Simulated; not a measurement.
# Mg on Co(0001): the work function

The potential energy of an electron, averaged over planes parallel to the surface, for a clean slab of Co(0001) and one with Mg on its upper face (PBE). Zero is each slab's Fermi level.

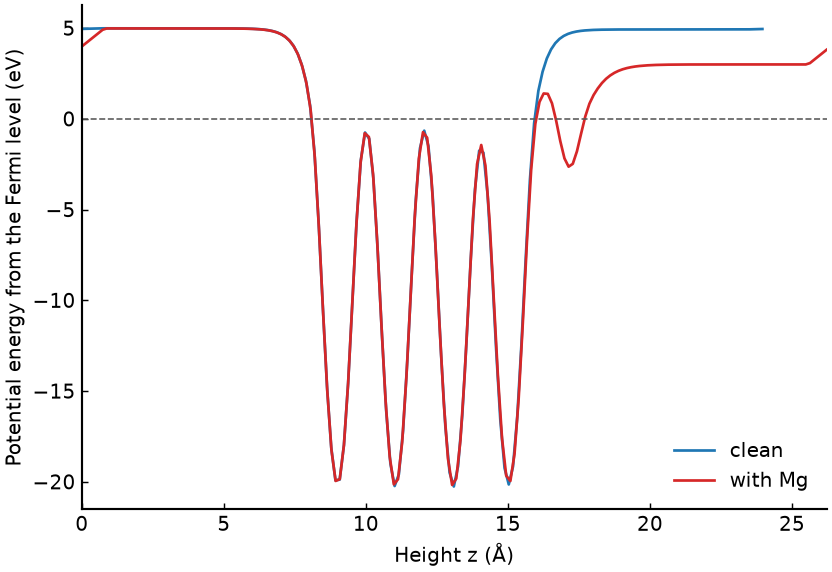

There is one Mg atom to 21.8 Å² of surface. Mg lowers the work function of the covered face from 4.93 to 3.00 eV; the bare lower face of the same slab stays at 4.98 eV. A drop means that the layer carries a dipole with its positive end outwards, of 0.23 e Å for each adsorbate. The slopes at the cell's edges are the counter-step of the dipole correction.

Values given without a source come from calculations.

Measured cost of the runs behind these results (PBE, spin-polarised, cutoff 420 eV), all on 4 threads of Arm Neoverse V1, shared host:

| run | formula | atoms | k-mesh | wall time |
| --- | --- | --- | --- | --- |
| relaxation of atoms | Co | 4 | 12×12×1 | 36 s |
| relaxation of atoms and DOS | MgCo16 | 17 | 6×6×1 | 7.7 min |
